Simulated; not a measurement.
# Electroresistance of NbB2/GaN/NbC, part 7 of 7

Wanted: the change of resistance of NbB2/GaN/NbC with the barrier's polarity. The lower electrode is NbB2 AlB2(0001), the upper one NbC rock salt(111); the barrier is GaN zinc blende(111) (whole bilayers). In the first transport cell, after relaxation, the nearest pair of electrode and barrier is Nb–N at 2.09 Å, along the normal, at the lower face and Nb–Ga at 3.07 Å, at a slant, at the upper one. All share a net of side 3.11 Å, which strains the lower electrode by +0.0 %, the upper one by -2.3 % and the barrier by -3.3 %, against typed lattice constants near PBE's. The first steps treat the bulk electrodes alone.

PBE DFT, plane waves, PAW files (the session's first sound run).

So far. Step 8 (T(E) of the junction, polarity Ga face on the lower …): At the Fermi level the transmission is 0.0014, as a zone mean for one spin on this coarse mesh. At the Fermi level the layers of this cell's barrier hold from 0.012 to 0.12 states an eV and atom. In the worse lead the potential repeats within 33 meV, which the program flags as too much for a lead, so G carries that doubt.

## (10) Electroresistance

This step: Tunnel electroresistance (G_up - G_down) / G_down from the conductances of both polarities, PBE DFT, plane waves, PAW files.

No new run: the two polarities are divided.

Numbers from this step:

* conductance, first polarity (S/m²): 1.93e12
* conductance, second polarity (S/m²): 1.80e12
* electroresistance: 7.2 %

The two conductances carry error estimates of up to 64 % and 95 %, which the ratio inherits.

## (11) A repeat with changed settings

This step: PBE DFT, plane waves, PAW files; ballistic transmission by layer matching between semi-infinite leads; changed: magnetization.spin_polarized = [1, 2].

System of this step: NbB2/GaN/NbC. The cell holds 45 atoms: 16 Nb, 14 B, 4 N, 4 Ga and 7 C. Cell: a = 3.110 Å, b = 3.110 Å, c = 68.820 Å, α = 90.0°, β = 90.0°, γ = 120.0°. Regions: left electrode, 22 atoms (8 Nb and 14 B); barrier, 8 atoms (4 N and 4 Ga); right electrode, 15 atoms (8 Nb and 7 C). Vacuum lies along c.

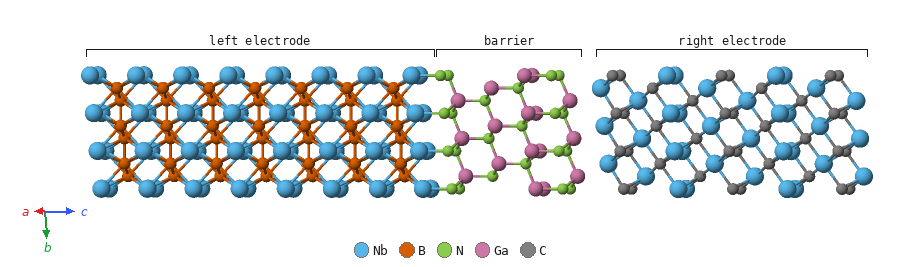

The cell of this step (niobium blue, boron orange, nitrogen green, gallium pink, carbon grey). 1×3×1 cells are drawn. Some periodic images of atoms are drawn too.

The setting was drawn as a possible misstep, on purpose. Where the input is shown as a difference, that is against the step before, not the twin.

File input.yaml:

```yaml
crystal:
  lattice:
    - [3.11, 0.0, 0.0]
    - [-1.555, 2.6933390058, 0.0]
    - [0.0, 0.0, 68.8195288789]
  atoms:
    - { symbol: Nb, position: [0.0, 0.0, 0.1017153142] }
    - { symbol: B, position: [0.33333333, 0.66666667, 0.1259076751] }
    - { symbol: B, position: [0.66666667, 0.33333333, 0.1259076751] }
    - { symbol: Nb, position: [0.0, 0.0, 0.1501000361] }
    - { symbol: B, position: [0.33333333, 0.66666667, 0.1742923971] }
    - { symbol: B, position: [0.66666667, 0.33333333, 0.1742923971] }
    - { symbol: Nb, position: [0.0, 0.0, 0.1984847581] }
    - { symbol: B, position: [0.33333333, 0.66666667, 0.2226771191] }
    - { symbol: B, position: [0.66666667, 0.33333333, 0.2226771191] }
    - { symbol: Nb, position: [0.0, 0.0, 0.2468694801] }
    - { symbol: B, position: [0.33333333, 0.66666667, 0.2710618411] }
    - { symbol: B, position: [0.66666667, 0.33333333, 0.2710618411] }
    - { symbol: Nb, position: [0.0, 0.0, 0.2952542021] }
    - { symbol: B, position: [0.33333333, 0.66666667, 0.3194465631] }
    - { symbol: B, position: [0.66666667, 0.33333333, 0.3194465631] }
    - { symbol: Nb, position: [0.0, 0.0, 0.3436389241] }
    - { symbol: B, position: [0.33333333, 0.66666667, 0.3678312851] }
    - { symbol: B, position: [0.66666667, 0.33333333, 0.3678312851] }
    - { symbol: Nb, position: [0.0, 0.0, 0.392023646] }
    - { symbol: B, position: [0.33333333, 0.66666667, 0.416216007] }
    - { symbol: B, position: [0.66666667, 0.33333333, 0.416216007] }
    - { symbol: Nb, position: [0.0, 0.0, 0.4393139627] }
    - { symbol: "N", position: [0.0, 0.0, 0.4696792016] }
    - { symbol: Ga, position: [0.33333333, 0.66666667, 0.4802847572] }
    - { symbol: "N", position: [0.33333333, 0.66666667, 0.5085677777] }
    - { symbol: Ga, position: [0.66666667, 0.33333333, 0.5191027666] }
    - { symbol: "N", position: [0.66666667, 0.33333333, 0.5472970688] }
    - { symbol: Ga, position: [0.0, 0.0, 0.5578747707] }
    - { symbol: "N", position: [0.0, 0.0, 0.5861156054] }
    - { symbol: Ga, position: [0.33333333, 0.66666667, 0.5977590942] }
    - { symbol: Nb, position: [0.66666667, 0.33333333, 0.634014469] }
    - { symbol: C, position: [0.0, 0.0, 0.6502750586] }
    - { symbol: Nb, position: [0.33333333, 0.66666667, 0.6693527223] }
    - { symbol: C, position: [0.66666667, 0.33333333, 0.6884303859] }
    - { symbol: Nb, position: [0.0, 0.0, 0.7075080495] }
    - { symbol: C, position: [0.33333333, 0.66666667, 0.7265857132] }
    - { symbol: Nb, position: [0.66666667, 0.33333333, 0.7456633768] }
    - { symbol: C, position: [0.0, 0.0, 0.7647410404] }
    - { symbol: Nb, position: [0.33333333, 0.66666667, 0.7838187041] }
    - { symbol: C, position: [0.66666667, 0.33333333, 0.8028963677] }
    - { symbol: Nb, position: [0.0, 0.0, 0.8219740313] }
    - { symbol: C, position: [0.33333333, 0.66666667, 0.841051695] }
    - { symbol: Nb, position: [0.66666667, 0.33333333, 0.8601293586] }
    - { symbol: C, position: [0.0, 0.0, 0.8792070222] }
    - { symbol: Nb, position: [0.33333333, 0.66666667, 0.8982846858] }
kpoints:
  mp_grid: { grid: [12, 12, 1] }
scf:
  occupations: { method: fermi_dirac, width: 0.1 }
  max_iter: 150
hamiltonian:
  xc: pbe
output:
  transmission:
    kmesh: [12, 12]
    e_range: [-2, 3]
    de: 0.1
    leads: [[9, 12], [37, 39]]
  dos: { projected: true, e_range: [-6, 5], de: 0.05 }
  write_potential: true
  write_density: true
  volumetric_format: npy
magnetization:
  spin_polarized: [1, 2]
```

On the command line:

```console
dft run input.yaml --threads 4 --pin off --max-ram 12288MiB --backend cpu --events-out ev --progress --plain --runs-dir out
```

The program printed:

```text
Error: YAML parse error: error: line 70 column 19: expected string scalar
  --> <input>:70:19
   |
68 |   volumetric_format: npy
69 | magnetization:
70 |   spin_polarized: [1, 2]
   |                   ^ expected string scalar
```

The job ended after 0.02 s (4 threads of Intel Xeon 6975P-C (Granite Rapids), shared host; peak memory 0.03 GiB).

The program refused the input before any cycle.

The program's message: “Error: YAML parse error: error: line 70 column 19: expected string scalar”

The change that led to it: magnetization.spin_polarized = [1, 2].

## (12) Summary of results

```
conductance, N face on the lower electrode  : 1.9e12 S/m²
conductance, Ga face on the lower electrode : 1.8e12 S/m²
```

**Reading.** The two polarities differ in conductance by a factor of 1.1, which is small. The polarity here is that of growth: the two cells are two junctions, and whether a field could switch one into the other isn't tested. The distance between the electrodes differs too: it is 13.40 against 13.19 Å. The program's largest error estimate on these conductances is 95 %, from the leads' potential steps, in the run that gave 1.8e12 S/m², so that value may be off by a large factor, and what is derived from it shares the doubt. In 2 of these 2 runs a lead's potential steps by more than 25 meV, which the program flags as too much. No spin-orbit coupling, phonons, disorder or image charges enter; the interfaces are ordered, one cell wide and lattice-matched by strain. Semilocal gaps are too small, which can bring a band edge of the barrier nearer to the Fermi level than it is.

[Logs are printed without paths, hosts, clocks, repeated set-up lines and the standing remarks that a program may print on its own settings, such as how far it seeks lower states.]

[Hosts, paths, dates, database ids (printed as entryN), source tags and the programs' standing remarks are cut or masked in the printed files.]
